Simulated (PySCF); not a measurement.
**NMR shielding calculation, with input and output: C3H8O**

System: C3H8O, SMILES CCCO.
Method: GIAO PBE0/pcSseg-2 NMR shielding, non-relativistic, gas phase (PySCF 2.14.0).

The geometry comes from this level: PBE0-D3(BJ)/def2-SVP. Figures and captions count atoms from 1; the log counts them from 0 in places.

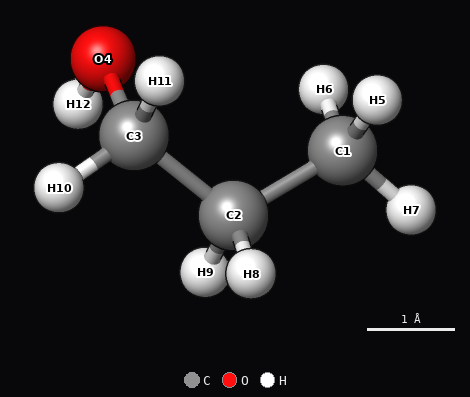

The input geometry (ball-and-stick view, seen at a tilt; atoms are numbered from 1 in the order of the input). Bond lengths as drawn: C–C 1.52 Å, C–H 1.10 to 1.11 Å, C–O 1.40 Å and H–O 0.96 Å.

Input file
```
{"job": {"xc": "PBE0", "basis": "pcSseg-2", "kind": "nmr", "pop": false}, "charge": 0, "multiplicity": 1}
C      1.298392     0.361455     0.359065
C      0.317903    -0.288014    -0.603503
C     -1.061467    -0.502876     0.002068
O     -1.655861     0.683490     0.461567
H      1.493859    -0.290959     1.225392
H      0.886250     1.304646     0.747000
H      2.263272     0.577182    -0.123556
H      0.703167    -1.260599    -0.955833
H      0.212628     0.335869    -1.511401
H     -1.711005    -1.028432    -0.727068
H     -0.980804    -1.162527     0.882392
H     -1.765138     1.270079    -0.294456
```

The first line tells a small driver script what to run in PySCF; the rest is the geometry in Å.

Command:
```bash
OMP_NUM_THREADS=1 python <driver script> task.json out
```

What the program printed
```
coarse grid: 9304 points
cycle   1  E = -194.1209915573  dE =  2.290e-01  |g| = 6.474e-01  |ddm| = 2.072e+00
cycle   2  E = -194.0358946660  dE =  8.510e-02  |g| = 9.427e-01  |ddm| = 1.192e+00
cycle   3  E = -194.2023820694  dE = -1.665e-01  |g| = 7.692e-02  |ddm| = 8.146e-01
cycle   4  E = -194.2033270838  dE = -9.450e-04  |g| = 3.332e-02  |ddm| = 6.082e-02
cycle   5  E = -194.2035838188  dE = -2.567e-04  |g| = 6.073e-03  |ddm| = 2.487e-02
cycle   6  E = -194.2035915338  dE = -7.715e-06  |g| = 7.659e-04  |ddm| = 5.287e-03
final grid: 87808 points
cycle   7  E = -194.2018655875  dE = -8.336e-05  |g| = 8.398e-03  |ddm| = 3.542e-02
cycle   8  E = -194.2018547266  dE =  1.086e-05  |g| = 1.116e-02  |ddm| = 1.127e-02
cycle   9  E = -194.2018809487  dE = -2.622e-05  |g| = 9.588e-04  |ddm| = 6.620e-03
cycle  10  E = -194.2018811000  dE = -1.513e-07  |g| = 3.253e-04  |ddm| = 8.135e-04
cycle  11  E = -194.2018811208  dE = -2.074e-08  |g| = 4.402e-05  |ddm| = 2.259e-04
cycle  12  E = -194.2018811212  dE = -3.753e-10  |g| = 1.174e-05  |ddm| = 3.949e-05
```

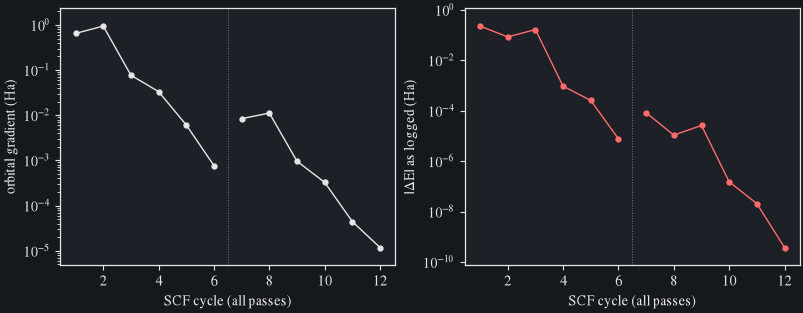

Convergence of the self-consistent field: orbital gradient and size of the energy change against the SCF cycle. The dotted line marks the change from a coarse to the final integration grid. The first 6 cycles use a coarse grid, the final grid takes over at cycle 7, and the field converges after 12 cycles in all.

```
converged SCF energy = -194.2018811212

GIAO shielding tensors (ppm)
atom      isotropic    diamagn.    paramagn.     s11        s22        s33       span
  0 C      172.129     241.947     -69.818    156.731    174.446    185.209     28.478
  1 C      151.565     241.976     -90.411    141.555    148.115    165.026     23.472
  2 C      115.890     237.650    -121.760     88.978    109.021    149.671     60.693
  3 O      294.262     381.667     -87.405    241.552    272.821    368.413    126.862
  4 H       30.612      29.800       0.812     26.763     28.054     37.019     10.256
  5 H       29.658      29.980      -0.322     25.056     29.421     34.497      9.441
  6 H       30.330      28.900       1.430     25.998     27.959     37.032     11.034
  7 H       29.732      30.043      -0.310     25.460     28.219     35.518     10.058
  8 H       29.977      31.144      -1.167     25.854     28.845     35.232      9.379
  9 H       27.365      28.801      -1.436     22.316     27.481     32.298      9.982
 10 H       27.990      29.238      -1.248     23.822     27.691     32.456      8.635
 11 H       32.000      31.599       0.402     23.709     28.579     43.713     20.004
```

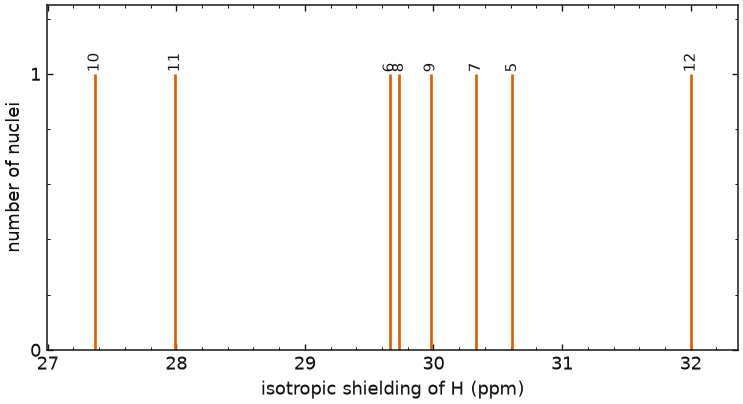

Isotropic shieldings of the hydrogen nuclei in this fixed geometry, labelled by atom number; shielding grows to the right, so chemical shift grows to the left. The least shielded is H10 (27.4 ppm), the most shielded H12 (32.0 ppm).

Results in brief

| quantity | value |
| --- | --- |
| outcome | converged |
| total energy | −194.201881 hartree |
| HOMO | −7.85 eV |
| LUMO | 0.48 eV |
| dipole moment | 1.64 D |
| isotropic shielding, C | 115.9 to 172.1 ppm |
| isotropic shielding, O | 294.3 ppm |
| isotropic shielding, H | 27.4 to 32.0 ppm |
| hardware | 1 CPU thread, shared host |
| wall time | 16 s |
| peak memory | 0.99 GiB |

Hardware used: one thread of Arm Neoverse V2. The machine was shared with other jobs.
